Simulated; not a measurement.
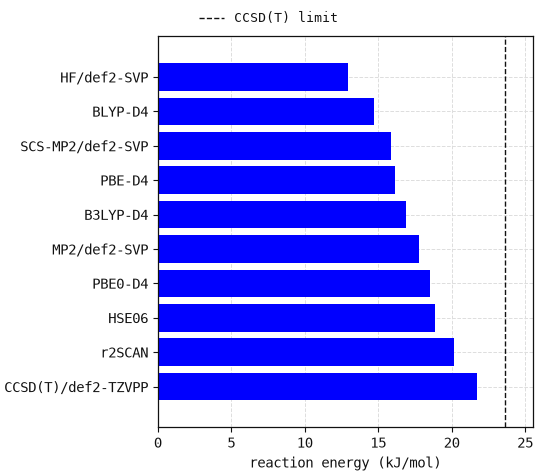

Electronic reaction energy of C₂H₇NO (NCCO) + SiNH₅ (N[SiH3]) → CH₇NOSi (OCN[SiH3]) + CH₅N (CN) (SMILES in brackets) at several levels (functionals in def2-TZVPP unless a basis is named), isolated molecules at PBE0-D4 triple-zeta geometries, minima by their frequencies, no zero-point or thermal terms. The line is frozen-core CCSD(T) at the basis limit (MP2 extrapolated from triple and quadruple zeta, plus CCSD(T) less MP2 in a smaller set). No dispersion term is added to HSE06 and r2SCAN. The distance of HF/def2-SVP, SCS-MP2/def2-SVP, MP2/def2-SVP and CCSD(T)/def2-TZVPP to the limit includes basis error.

### What range do the values span, the line included?

From 13.0 kJ/mol (HF/def2-SVP) to 23.6 kJ/mol (CCSD(T) limit).

### Give the values.

```tsv
level	kJ/mol	less CCSD(T) limit
HF/def2-SVP	13.0	−10.7
BLYP-D4	14.7	−8.9
SCS-MP2/def2-SVP	15.9	−7.8
PBE-D4	16.1	−7.5
B3LYP-D4	16.9	−6.7
MP2/def2-SVP	17.7	−5.9
PBE0-D4	18.5	−5.1
HSE06	18.8	−4.8
r2SCAN	20.2	−3.5
CCSD(T)/def2-TZVPP	21.7	−1.9
CCSD(T) limit	23.6	0.0
```

Note: one conformer of each flexible molecule.
